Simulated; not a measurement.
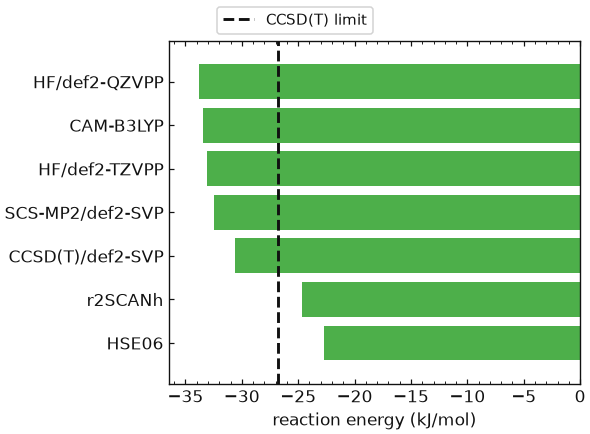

Electronic reaction energy of CH₇BSi₂ ([SiH3]C1B[SiH2]1) + GeNH₅ ([NH2][GeH3]) → GeSiNH₇ ([SiH3][NH][GeH3]) + CH₅BSi (B1C[SiH2]1) (SMILES in brackets) at several levels (functionals in def2-TZVPP unless a basis is named), isolated molecules at PBE0-D4 triple-zeta geometries, minima by their frequencies, no zero-point or thermal terms. The line is frozen-core CCSD(T) at the basis limit (MP2 extrapolated from triple and quadruple zeta, plus CCSD(T) less MP2 in a smaller set). The distance of SCS-MP2/def2-SVP and CCSD(T)/def2-SVP to the limit includes basis error.

Which level comes closest to the line (CCSD(T) limit), and which misses most?

Answer. Closest r2SCANh (−24.6 kJ/mol), against −26.8 kJ/mol; farthest HF/def2-QZVPP (−33.8 kJ/mol).

Give the values.

Answer.
```csv
level,kJ/mol,less CCSD(T) limit
HF/def2-QZVPP,−33.8,−6.9
CAM-B3LYP,−33.5,−6.6
HF/def2-TZVPP,−33.1,−6.3
SCS-MP2/def2-SVP,−32.5,−5.7
CCSD(T)/def2-SVP,−30.6,−3.8
r2SCANh,−24.6,2.2
HSE06,−22.8,4.1
CCSD(T) limit,−26.8,0.0
```

Known limits of this run: no scalar relativity up to krypton; outer-core shells are correlated without core-valence functions, which makes the correlated values less sure.
